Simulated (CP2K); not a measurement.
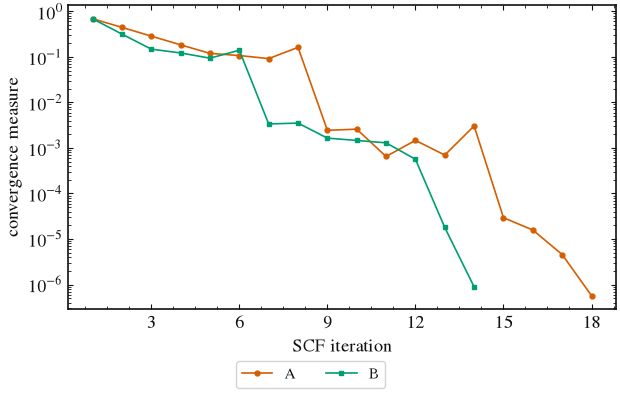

Two SCF runs that differ in one setting.
CH₂FI (SMILES FCI); RHF PM3 (CP2K 2026.2).

A: usual settings
B: alpha set to 0.6 (from 0.4)

Which runs converged, and in how many iterations?

Answer. Run B converged in 14 iterations. Run A converged in 18 iterations. CP2K mixes the density linearly, with weight alpha, until the error falls below EPS_DIIS, and only then turns to DIIS. That happens at step 8 with the usual settings and at step 6 in the changed run. Both end at the same energy within 1 meV.

Cost: two timed runs behind this (inputs of 5 atoms) took 0.45 s of wall time each, on one thread of Arm Neoverse N1. The hosts were shared with other jobs, which can slow a run.
